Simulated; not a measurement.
**1T-BiSI monolayer in a perpendicular field**

What dipole does a perpendicular field induce in the 1T-BiSI monolayer, and does the gap follow? A positive field points along +c.

Method: plane-wave DFT, PBE-D3(BJ), built-in PAW.

**1. Set-up**

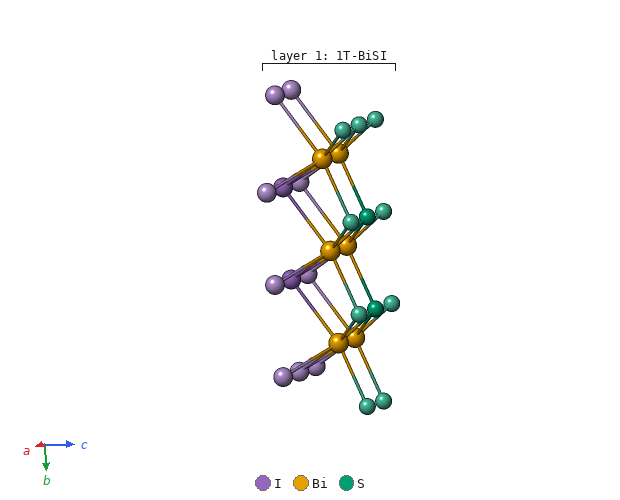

The cell as given, from the side, with the c axis across the page (iodine purple, bismuth orange, sulfur teal). 1×2×1 cells are drawn. Some periodic images of atoms are drawn too.

The cell holds 3 atoms: 1 I, 1 Bi and 1 S. Its edges and angles: a = 4.237 Å, b = 4.237 Å, c = 36.971 Å, α = 90.0°, β = 90.0°, γ = 120.0°. Vacuum lies along c.

**2. Relaxing the slab**

The starting cell is a guess, so the in-plane lattice and the atoms are relaxed first, with the slab cut off from its images along the normal.

The input, input.yaml:

```yaml
crystal:
  lattice:
    - [4.237, 0.0, 0.0]
    - [-2.1185, 3.6693496358, 0.0]
    - [0.0, 0.0, 36.9712880095]
  atoms:
    - { symbol: I, position: [0.6666666667, 0.3333333333, 0.4598162768] }
    - { symbol: Bi, position: [0.0, 0.0, 0.5098325257] }
    - { symbol: S, position: [0.3333333333, 0.6666666667, 0.5401837232] }
  periodic: [true, true, false]
kpoints:
  mp_grid: { grid: [12, 12, 1] }
hamiltonian:
  xc: pbe
  dispersion: d3bj
scf:
  occupations: { method: fermi_dirac, width: 0.05 }
  convergence: { dr2_threshold: 1.0e-09 }
relax:
  f_tol: 0.004
  max_steps: 90
  cell: {}
output:
  write_potential: true
  write_density: true
  volumetric_format: npy
```

The run is started by

```sh
$ dft run input.yaml --threads 2 --pin off --max-ram 3072MiB --backend cpu --events-out ev --progress --plain --runs-dir out
```

Numbers of over 12 decimals in the logs are rounded to 6 here.

The log of the run:

```text
Warning: relax.cell: scf.convergence.dr2_threshold = 1e-9 eV is looser than the 1.78301521914e-10 eV advised for a relaxation that steers and ends on the stress (1e-10 eV for each atom of the cell: 3, times the square of relax.cell.stress_2d_tol = 0.05 N/m over 13.0 Å (the atoms' height at the walk's start and 5 Å past either face), 3.855e-2 GPa, over a crystal's default 0.05). What an SCF threshold leaves in a stress goes as its square root, and in the free energy as the threshold itself, and one threshold admits the most on a small cell: [figures from the program's tests cut] Set scf.convergence.dr2_threshold to 1.78301521914e-10 eV or tighter. [rest of the remark cut]
Engine: dft, x86_64-unknown-linux-gnu
Pseudopotentials: kind: paw
Pseudopotential: I, paw, valence charge 17, recommended cutoff 420 eV (normal), I.paw
Pseudopotential: Bi, paw, valence charge 15, recommended cutoff 420 eV (normal), Bi.paw
Pseudopotential: S, paw, valence charge 6, recommended cutoff 420 eV (normal), S.paw
Functional definition: PBE
  parameter kappa = 0.804
  parameter beta = 0.066725
  exchange = pbe_x(kappa = kappa, mu = beta*pi^2/3)
  correlation = pbe_c(beta = beta)
Crystal: 3 atoms, lattice volume = 574.794 Å³
Basis set: ecut = 420 eV, 11145 PW (Γ), exchange–correlation on 60×60×500 points (8 copies of the dense FFT grid, shifted against one another)
Bands: 23, of which v1, the nominal top of the filled ones, is band 19 counted from 1 (18 counted from 0)
Symmetry: 6 space group operations
Space group: P3m1 (ITA 156), of the structure as read, at distance tolerance 8.3e-5 Å
k-points: 19 of 144 (time reversal used)
Non-local potential: I, projectors of the file, l = 0: 2, l = 1: 2, l = 2: 2, l = 3: 2
Non-local potential: Bi, projectors of the file, l = 0: 2, l = 1: 2, l = 2: 2, l = 3: 2
Non-local potential: S, projectors of the file, l = 0: 2, l = 1: 2, l = 2: 2
PAW form: soft (Blöchl's): semilocal exchange-correlation on the pseudo side does not see the compensation charge
PAW one-centre angular grid: I, 590 points (default); XC on 64 Gauss nodes
PAW one-centre angular grid: Bi, 590 points (default); XC on 64 Gauss nodes
PAW one-centre angular grid: S, 110 points (default); XC on 64 Gauss nodes
Initial density: superposition of atomic densities (neutral atoms: chi_scale 0, normalization atom), corrected by the library's trained network
Initial wavefunctions: pseudopotential atomic-orbital guess
Functional: x = pbe(κ = 0.804, μ = 0.219515), c = pbe(β = 0.066725)
SCF iter   1: F=—  HF=-20813.127915 eV  |F-HF|=—  |Δ(HF+E_count)|=         —  Δρ=7.26e-4  dr2=3.02e-2  ethr=1.77e-3  ⟨swp⟩=17.8  Hψ=3782  notcnv=0
preconditioner: auto → Resta (q_TF=auto, 1.735 Å⁻¹)  ε∞=1.5  [insulator: Δε(μ)=1.532 eV  Ē_g=9.226 eV  σ=0.050 eV  W_gap=1.00  n_scr=38 (ndim 8)  ℏωp=6.6 eV  f_vac=0.812  D(μ)=0.00/eV (n_scr^D=0)  ε∞_Penn≈1.5  vacuum switching on, ρ_ref=6.2e-3 e/Å³]
SCF iter   2: F=—  HF=-20813.138375 eV  |F-HF|=—  |Δ(HF+E_count)|=   1.05e-2  Δρ=1.43e-3  dr2=1.13e-1  ethr=7.94e-5  ⟨swp⟩=5.0  Hψ=1207  notcnv=0
SCF iter   3: F=—  HF=-20813.126076 eV  |F-HF|=—  |Δ(HF+E_count)|=   1.23e-2  Δρ=2.15e-4  dr2=1.03e-3  ethr=7.94e-5  ⟨swp⟩=4.1  Hψ=735  notcnv=0
SCF iter   4: F=—  HF=-20813.126482 eV  |F-HF|=—  |Δ(HF+E_count)|=   4.05e-4  Δρ=1.09e-4  dr2=8.35e-5  ethr=2.72e-6  ⟨swp⟩=3.1  Hψ=871  notcnv=0
SCF iter   5: F=—  HF=-20813.126547 eV  |F-HF|=—  |Δ(HF+E_count)|=   6.52e-5  Δρ=3.60e-5  dr2=8.94e-6  ethr=2.20e-7  ⟨swp⟩=3.1  Hψ=854  notcnv=0
SCF iter   6: F=—  HF=-20813.126570 eV  |F-HF|=—  |Δ(HF+E_count)|=   2.29e-5  Δρ=1.06e-5  dr2=1.37e-6  ethr=2.35e-8  ⟨swp⟩=3.6  Hψ=986  notcnv=0
SCF iter   7: F=—  HF=-20813.126387 eV  |F-HF|=—  |Δ(HF+E_count)|=   1.83e-4  Δρ=3.65e-6  dr2=1.11e-7  ethr=3.62e-9  ⟨swp⟩=3.3  Hψ=852  notcnv=0
SCF iter   8: F=—  HF=-20813.126387 eV  |F-HF|=—  |Δ(HF+E_count)|=   2.64e-7  Δρ=9.71e-7  dr2=8.11e-9  ethr=2.91e-10  ⟨swp⟩=3.2  Hψ=855  notcnv=0
SCF iter   9: F=-20813.126387 eV  HF=-20813.126387 eV  |F-HF|=4.49e-9  |Δ(HF+E_count)|=   4.48e-8  Δρ=2.38e-7  dr2=2.64e-10  ethr=2.63e-12  ⟨swp⟩=13.1  Hψ=3746  notcnv=0
SCF 1 converged in 9 iterations: F = -20813.126387 eV  dr2 = 2.64e-10
  greatest PAW one-centre occupation: 0.999 electrons in one spin orbital (limit 2), on the I atom at site 0 (counted from 0), in its partial waves of l = 2
relax step   1: F+E_penalty+E_count = -20813.12638688 eV  Δ(F+E_penalty+E_count) = +0.000e0 eV  max|allowed force component| = 1.639e0 eV/Å  Δτ_max = 0.0000 Å  P = +2.335 N/m  Ω = 574.794 Å³  fix = [c, alpha, beta]  reactions: c +0.000 N/m  (9 SCF iters, accepted)
Crystal: 3 atoms, lattice volume = 577.840 Å³
Basis set: ecut = 420 eV, 11253 PW (Γ), exchange–correlation on 60×60×500 points (8 copies of the dense FFT grid, shifted against one another)
Initial density: handed on by an earlier stage of this run
Initial wavefunctions: those handed on with the density
iter 1 solved again at ethr=5.61e-4 eV; its pass at ethr=3.10e-3 eV (dr2=2.13e-1 eV) is discarded
SCF iter   1: F=—  HF=-20813.448650 eV  |F-HF|=—  |Δ(HF+E_count)|=         —  Δρ=2.62e-3  dr2=2.24e-1  ethr=5.61e-4  ⟨swp⟩=2.0  Hψ=3428  notcnv=0
preconditioner: auto → Resta (q_TF=auto, 1.733 Å⁻¹)  ε∞=1.5  [insulator: Δε(μ)=1.774 eV  Ē_g=8.873 eV  σ=0.050 eV  W_gap=1.00  n_scr=38 (ndim 8)  ℏωp=6.6 eV  f_vac=0.803  D(μ)=0.00/eV (n_scr^D=0)  ε∞_Penn≈1.5  vacuum switching on, ρ_ref=5.7e-3 e/Å³]
SCF iter   2: F=—  HF=-20813.517355 eV  |F-HF|=—  |Δ(HF+E_count)|=   6.87e-2  Δρ=4.08e-3  dr2=1.03e0  ethr=5.61e-4  ⟨swp⟩=6.0  Hψ=1313  notcnv=0  recentre
SCF iter   3: F=—  HF=-20813.422200 eV  |F-HF|=—  |Δ(HF+E_count)|=   9.52e-2  Δρ=1.49e-3  dr2=3.27e-2  ethr=5.61e-4  ⟨swp⟩=5.6  Hψ=1170  notcnv=0
SCF iter   4: F=—  HF=-20813.417231 eV  |F-HF|=—  |Δ(HF+E_count)|=   4.97e-3  Δρ=4.15e-4  dr2=6.43e-4  ethr=8.61e-5  ⟨swp⟩=3.4  Hψ=738  notcnv=0
SCF iter   5: F=—  HF=-20813.417161 eV  |F-HF|=—  |Δ(HF+E_count)|=   6.95e-5  Δρ=1.53e-4  dr2=9.08e-5  ethr=1.69e-6  ⟨swp⟩=3.6  Hψ=954  notcnv=0
SCF iter   6: F=—  HF=-20813.417183 eV  |F-HF|=—  |Δ(HF+E_count)|=   2.21e-5  Δρ=3.98e-5  dr2=1.23e-5  ethr=2.39e-7  ⟨swp⟩=3.2  Hψ=940  notcnv=0
SCF iter   7: F=—  HF=-20813.417173 eV  |F-HF|=—  |Δ(HF+E_count)|=   1.02e-5  Δρ=1.57e-5  dr2=1.32e-6  ethr=3.24e-8  ⟨swp⟩=2.7  Hψ=743  notcnv=0
SCF iter   8: F=—  HF=-20813.417000 eV  |F-HF|=—  |Δ(HF+E_count)|=   1.73e-4  Δρ=3.49e-6  dr2=1.10e-7  ethr=3.46e-9  ⟨swp⟩=3.0  Hψ=792  notcnv=0
SCF iter   9: F=—  HF=-20813.417000 eV  |F-HF|=—  |Δ(HF+E_count)|=   6.02e-8  Δρ=9.91e-7  dr2=3.77e-9  ethr=2.88e-10  ⟨swp⟩=2.8  Hψ=766  notcnv=0
[...]
SCF iter   5: F=—  HF=-20813.431631 eV  |F-HF|=—  |Δ(HF+E_count)|=   1.09e-4  Δρ=6.39e-5  dr2=5.27e-5  ethr=3.07e-6  ⟨swp⟩=2.1  Hψ=532  notcnv=0
SCF iter   6: F=—  HF=-20813.431577 eV  |F-HF|=—  |Δ(HF+E_count)|=   5.45e-5  Δρ=2.00e-5  dr2=1.52e-6  ethr=1.39e-7  ⟨swp⟩=2.7  Hψ=697  notcnv=0
SCF iter   7: F=—  HF=-20813.431399 eV  |F-HF|=—  |Δ(HF+E_count)|=   1.78e-4  Δρ=5.15e-6  dr2=3.35e-7  ethr=3.99e-9  ⟨swp⟩=3.3  Hψ=892  notcnv=0
SCF iter   8: F=—  HF=-20813.431399 eV  |F-HF|=—  |Δ(HF+E_count)|=   5.42e-9  Δρ=1.10e-6  dr2=9.86e-9  ethr=8.82e-10  ⟨swp⟩=3.1  Hψ=865  notcnv=0
SCF iter   9: F=-20813.431399 eV  HF=-20813.431399 eV  |F-HF|=2.85e-9  |Δ(HF+E_count)|=   1.00e-8  Δρ=4.02e-7  dr2=6.01e-10  ethr=2.63e-12  ⟨swp⟩=11.1  Hψ=4028  notcnv=0
SCF 3 converged in 9 iterations: F = -20813.431399 eV  dr2 = 6.01e-10
relax step   3: F+E_penalty+E_count = -20813.43139913 eV  Δ(F+E_penalty+E_count) = -1.440e-2 eV  max|allowed force component| = 2.635e-1 eV/Å  Δτ_max = 0.0659 Å  P = -1.182 N/m  Ω = 576.749 Å³  energy of the carried Pulay correction = -4.708e-5 eV  fix = [c, alpha, beta]  reactions: c -0.000 N/m  (9 SCF iters, accepted)
[...]
relax step   4: F+E_penalty+E_count = -20813.45655830 eV  Δ(F+E_penalty+E_count) = -2.516e-2 eV  max|allowed force component| = 3.923e-2 eV/Å  Δτ_max = 0.0371 Å  P = -0.694 N/m  Ω = 563.195 Å³  energy of the carried Pulay correction = +2.827e-4 eV  fix = [c, alpha, beta]  reactions: c -0.000 N/m  (10 SCF iters, accepted)
[...]
relax step   5: F+E_penalty+E_count = -20813.46670541 eV  Δ(F+E_penalty+E_count) = -1.015e-2 eV  max|allowed force component| = 6.028e-2 eV/Å  Δτ_max = 0.0368 Å  P = -0.023 N/m  Ω = 546.295 Å³  energy of the carried Pulay correction = +7.050e-4 eV  fix = [c, alpha, beta]  reactions: c -0.000 N/m  (10 SCF iters, accepted)
[...]
relax step   6: F+E_penalty+E_count = -20813.46693124 eV  Δ(F+E_penalty+E_count) = -2.258e-4 eV  max|allowed force component| = 1.185e-2 eV/Å  Δτ_max = 0.0042 Å  P = -0.015 N/m  Ω = 546.388 Å³  energy of the carried Pulay correction = +7.027e-4 eV  fix = [c, alpha, beta]  reactions: c -0.000 N/m  (8 SCF iters, accepted)
[...]
relax step   7: F+E_penalty+E_count = -20813.46694828 eV  Δ(F+E_penalty+E_count) = -1.704e-5 eV  max|allowed force component| = 2.931e-4 eV/Å  Δτ_max = 0.0012 Å  P = +0.001 N/m  Ω = 546.237 Å³  energy of the carried Pulay correction = +7.065e-4 eV  fix = [c, alpha, beta]  reactions: c +0.000 N/m  (7 SCF iters, accepted)
Initial wavefunctions: pseudopotential atomic-orbital guess (no wavefunctions were taken with the density)
iter 1 solved again at ethr=3.49e-6 eV; its pass at ethr=3.10e-3 eV (dr2=1.33e-3 eV) is discarded
SCF iter   1: F=—  HF=-20813.466305 eV  |F-HF|=—  |Δ(HF+E_count)|=         —  Δρ=2.21e-5  dr2=5.08e-7  ethr=3.49e-6  ⟨swp⟩=4.7  Hψ=5041  notcnv=0
eigensolver tolerance schedule: the retry pair's looser diagonalisation over-reported the residual by 2608.93 of it (diagonalisation noise at an unbounded share of the residual, at the tolerance the schedule requests for it); recorded, not acted on — ethr = c·dr2/N_el stays at c = 1.0e-1
preconditioner: auto → Resta (q_TF=auto, 1.750 Å⁻¹)  ε∞=1.6  [insulator: Δε(μ)=2.031 eV  Ē_g=8.830 eV  σ=0.050 eV  W_gap=1.00  n_scr=20 (ndim 8)  ℏωp=6.7 eV  f_vac=0.798  D(μ)=0.00/eV (n_scr^D=0)  ε∞_Penn≈1.6  vacuum switching on, ρ_ref=5.7e-3 e/Å³]
SCF iter   2: F=—  HF=-20813.466287 eV  |F-HF|=—  |Δ(HF+E_count)|=   1.84e-5  Δρ=1.02e-5  dr2=1.19e-7  ethr=1.34e-9  ⟨swp⟩=6.2  Hψ=1633  notcnv=0
SCF iter   3: F=—  HF=-20813.466287 eV  |F-HF|=—  |Δ(HF+E_count)|=   1.75e-7  Δρ=3.55e-6  dr2=5.27e-7  ethr=3.13e-10  ⟨swp⟩=3.7  Hψ=976  notcnv=0  recentre
SCF iter   4: F=—  HF=-20813.466287 eV  |F-HF|=—  |Δ(HF+E_count)|=   4.20e-8  Δρ=2.12e-6  dr2=9.26e-8  ethr=3.13e-10  ⟨swp⟩=3.2  Hψ=849  notcnv=0
SCF iter   5: F=—  HF=-20813.466287 eV  |F-HF|=—  |Δ(HF+E_count)|=   3.93e-9  Δρ=1.01e-6  dr2=2.34e-9  ethr=2.44e-10  ⟨swp⟩=1.8  Hψ=469  notcnv=0
SCF iter   6: F=-20813.466287 eV  HF=-20813.466287 eV  |F-HF|=1.24e-10  |Δ(HF+E_count)|=   1.14e-9  Δρ=2.39e-7  dr2=9.44e-11  ethr=2.63e-12  ⟨swp⟩=18.3  Hψ=4258  notcnv=0
SCF 8 converged in 6 iterations: F = -20813.466287 eV  dr2 = 9.44e-11
relax step   8: F+E_penalty+E_count = -20813.46628720 eV  Δ(F+E_penalty+E_count) = +6.611e-4 eV  max|allowed force component| = 4.396e-4 eV/Å  Δτ_max = 0.0000 Å  P = -0.000 N/m  Ω = 546.237 Å³  fix = [c, alpha, beta]  reactions: c -0.000 N/m  stress off target by 2.12e-4 N/m on what of the cell is left free  SCF on the basis re-selected at this cell (its energy is not comparable with the rows above)  (6 SCF iters)
basis re-selected at this cell: Δ(F+E_penalty+E_count) = +6.611e-4 eV, ΔP = -0.001 N/m vs the last step (what re-selecting the basis moved, of the pressure what is left beyond the Pulay correction that the steps carried, after the strain that the cell walked since its last selection, with what the two solves' SCF thresholds leave and, on support functions, any second-order correction that the steps lacked; it is no m [...]
WARN: The output density's exchange-correlation potential varies sharply where the density is thin. Do not read a vacuum level from v_tot or v_xc, or from such a field of the output density. On a cell that repeats whose density bears no net charge and no dipole along the vacuum's axis use v_es (v_loc + v_h of the components); under efield.dipole_correction with no amplitude use v_es + v_field, which holds any externa [...]
SCF converged after 6 iterations
Free energy (F): -20813.466287 eV
Harris-Foulkes:  -20813.466287 eV  (|F-HF|=1.24e-10)
Internal energy: -20813.466287 eV  (E = F + TS)
E sigma→0 (E₀):  -20813.466287 eV
Fermi energy:    -5.208085 eV
--- Per-component energies (eV) ---
  E_band       = -987.150976
  E_kinetic    = 594.885727
  E_local      = -70513.349788  (includes V_loc(G=0)·N_el)
  E_nonlocal   = 499.840048
  E_hartree    = 34748.874207
  E_xc         = -376.472643
  E_vxc        = -359.894502  (∫ρ·V_xc dr)
  E_paw        = -16078.627189  (= ΣΔE_a)
  E_vpaw       = -706.380057  (= ΣTr[D̂ρ^β])
  E_aug_tail   = -0.000439  (compensation charges beyond the density's cutoff)
  E_ewald      = 30312.129595
  E_disp       = -0.745806  (pairwise vdW)
  E_smearing   = -0.000000  (= −TS)
  E_closure    = -0.000000  (closes the sum)
  Σ components = -20813.466287   (vs F -20813.466287, Δ=0.00e0)
--- Forces (eV/Å), atoms counted from 1 ---
  atom   1  I     -0.00000000    -0.00000000    -0.00023234
  atom   2  Bi    -0.00000000    -0.00000000    -0.00020689
  atom   3  S      0.00000000     0.00000000     0.00043983
  max |Σ_I F_I| component: 6.05e-7 eV/Å
--- 2D stress c σ (N/m, compression-positive) ---
       -0.000212       0.000000       0.000000
       -0.000000      -0.000212       0.000000
        0.000000       0.000000      -0.000000
  P = ½ c Tr σ = -0.0002 N/m
--- Band table (eV; the first three rows and the last of 19) ---
  k-point 0: bands = [... 15 lower, -7.6460, -6.7791, -6.5181, -6.5181, -4.2708, -3.3936, -3.3936, -0.7397]
  k-point 1: bands = [... 15 lower, -7.6298, -6.8712, -6.5417, -6.5087, -4.0908, -3.3771, -3.2828, -0.6268]
  k-point 2: bands = [... 15 lower, -7.7353, -7.3558, -6.6161, -6.3153, -3.9980, -3.0170, -3.0149, -0.4001]
  k-point 18: bands = [... 15 lower, -9.2096, -7.4694, -7.4550, -6.6514, -2.6844, -2.6161, -2.2347, 1.3548]
--- Relaxed structure (7 steps of the walk, 7 accepted, 1 SCFs on fresh bases) ---
  F+E_penalty+E_count = -20813.46628720 eV   max|allowed force component| = 4.396e-4 eV/Å   (the final SCF, on the basis selected at the relaxed cell)
  cell:  # Å, volume = 546.2374 Å³
    - [4.130410, -3.9446363187893175e-18, 0]
    - [-2.065205, 3.577040, 0]
    - [0, 0, 36.9712880095]
  atoms:
    - { symbol: I, position: [0.666667, 0.333333, 0.451546] }
    - { symbol: Bi, position: [9.086463046271991e-19, 0, 0.510770] }
    - { symbol: S, position: [0.333333, 0.666667, 0.547516] }
```

Elapsed: 72 s, on 2 threads of Intel Xeon Platinum 8488C (Sapphire Rapids), shared host; peak memory 0.85 GiB; 2.4 min of CPU time.

Relaxation path:

```
step  energy less that of the first step (eV)  largest force component (eV/Å)  volume (Å³)
   1                                   0.0000                          1.6394       574.79
   2                                  -0.2906                          0.3240       577.84
   3                                  -0.3050                          0.2635       576.75
   4                                  -0.3302                          0.0392       563.19
   5                                  -0.3403                          0.0603       546.30
   6                                  -0.3405                          0.0119       546.39
   7                                  -0.3406                          0.0003       546.24
  8*                                  -0.3399                          0.0004       546.24
```

Relaxation steps marked * repeat the geometry before them on a plane-wave basis chosen anew for their cell, so energy and pressure can jump there.

The run keeps the 6 symmetry operations that it works with, so distortions that break them were not tested.

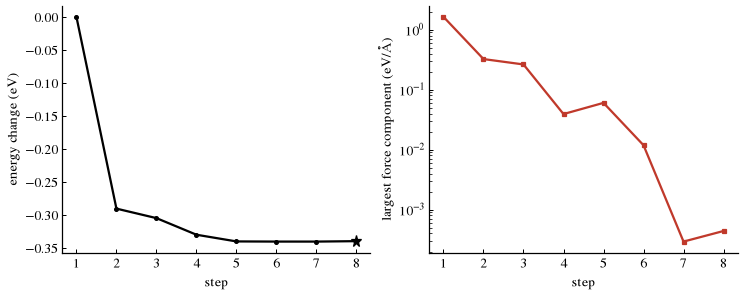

Energy and largest force along the relaxation. Stars mark steps on a basis chosen anew.

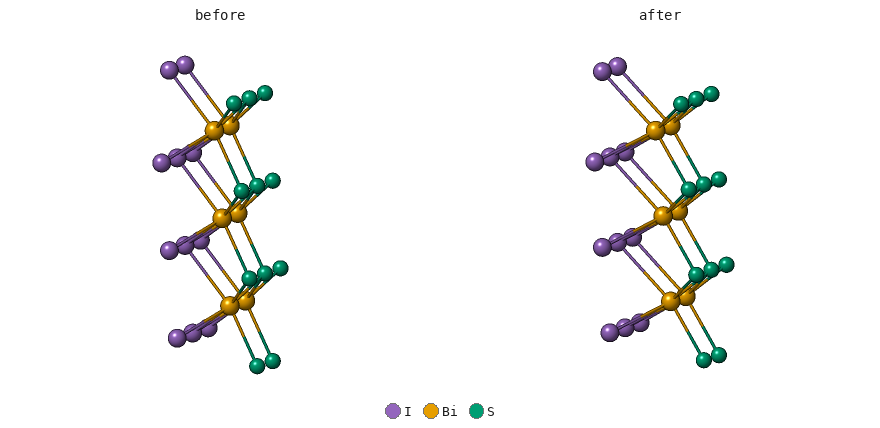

Before and after, at one scale.

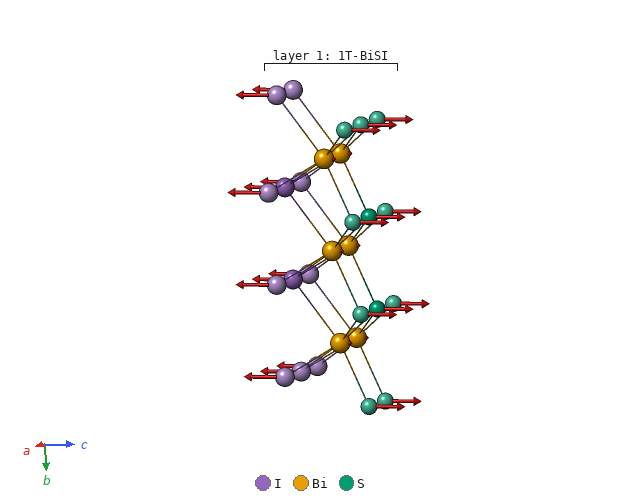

Displacements in the relaxation, exaggerated, measured against the changing cell; the longest in the cell stands for 0.31 Å. 1×2×1 cells are drawn. Some periodic images of atoms are drawn too.

```csv
cell as run,before,after,change
a (Å),4.237,4.130,-2.5 %
b (Å),4.237,4.130,-2.5 %
```

The atoms that moved most (Å, along periodic axes as changes of fractional coordinates times the final cell, across vacuum about the mean position):

```
atom     dx     dy      dz  length
  I1  0.000  0.000  -0.306   0.306
  S3  0.000  0.000   0.271   0.271
 Bi2  0.000  0.000   0.035   0.035
```

The relaxed structure:

```
I Bi S
1.0
     4.13041    0.00000    0.00000
    -2.06520    3.57704    0.00000
     0.00000    0.00000   36.97129
I Bi S
1 1 1
Direct
  0.66667 0.33333 0.45155
  0.00000 0.00000 0.51077
  0.33333 0.66667 0.54752
```

This step gave:

* gap on the k-mesh: 2.031 eV

The lattice constant a goes from 4.237 to 4.130 Å.

(Part 1 of 2 ends here.)

[Logs are printed without paths, hosts, clocks, repeated set-up lines and the standing remarks that a program may print on its own settings, such as how far it seeks lower states.]

[Hosts, paths, dates, database ids (printed as entryN), source tags and the programs' standing remarks are cut or masked in the printed files.]

[Maps of the electrostatic potential energy from the program leave out the sawtooth potential of an applied field or a dipole correction, so their vacuum need not be flat; planar profiles and work functions include it.]
